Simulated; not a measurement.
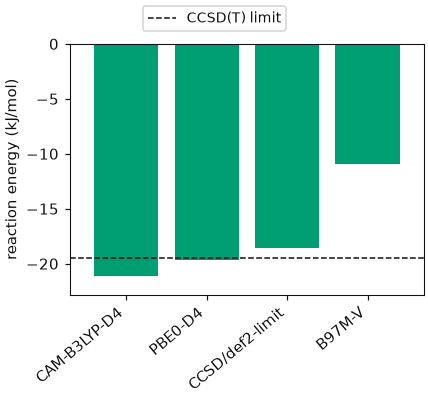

Electronic reaction energy of CH₄ClFOSi (C[Si](O)(F)Cl) + C₂H₇GeN (C[N](C)[GeH]) [singlet] → CH₅FOSi (C[SiH](O)F) + C₂H₆ClGeN (C[N](C)[Ge][Cl]) [singlet] (SMILES in brackets) at several levels (functionals in def2-TZVPP unless a basis is named), isolated molecules at PBE0-D4 triple-zeta geometries, minima by their frequencies, no zero-point or thermal terms. The line is frozen-core CCSD(T) at the basis limit (MP2 extrapolated from triple and quadruple zeta, plus CCSD(T) less MP2 in a smaller set).

**What range do the values span, the line included?**

From −21.1 kJ/mol (CAM-B3LYP-D4) to −10.9 kJ/mol (B97M-V).

**Give the values.**

```
          level  kJ/mol  less CCSD(T) limit
   CAM-B3LYP-D4   −21.1                −1.6
        PBE0-D4   −19.6                −0.1
CCSD/def2-limit   −18.6                 0.9
         B97M-V   −10.9                 8.6
  CCSD(T) limit   −19.5                 0.0
```

Note: no scalar relativity up to krypton; outer-core shells are correlated without core-valence functions, which makes the correlated values less sure; one conformer of each flexible molecule.
